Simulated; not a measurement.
# The band structure of 1T-SiO₂ monolayer

1T-SiO₂ monolayer, with a = 2.688 Å in the plane. The plot shows bands taken from a PBE calculation by the program (a plane-wave cutoff of 420 eV and 24 × 24 × 1 k-points). Zero is the top of the valence band.

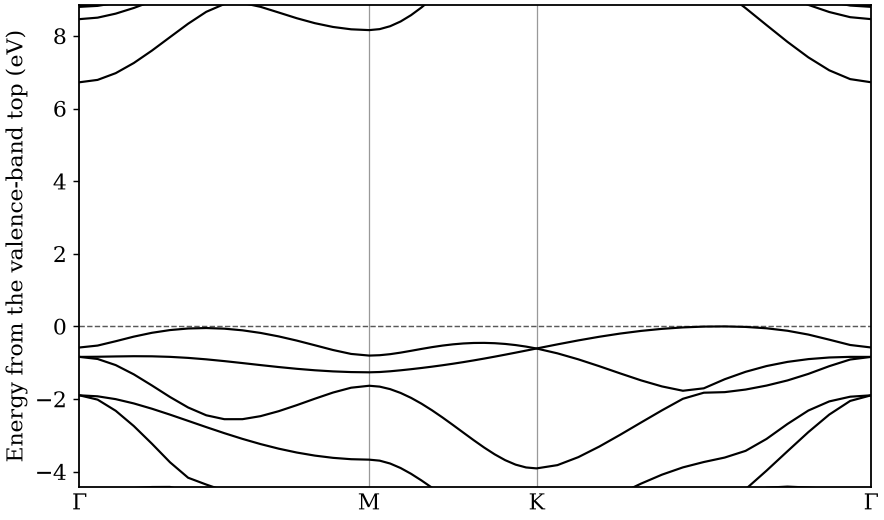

**Where on the path is the highest filled state?** Between Γ and K (about 44 % of the way from Γ).

**Where does the lowest empty state lie?** At Γ.

**Is the gap on this path direct, and how large is it?** Indirect, 6.72 eV; the smallest vertical gap is 7.31 eV.

PBE as a rule gives too small a gap, so the measured one is probably larger.

Measured cost: 9 s on 2 threads of Arm Neoverse V2, shared host (SCF, bands and DOS, PBE-D3(BJ), SiO2, 3 atoms, k-mesh 24×24×1, cutoff 420 eV).
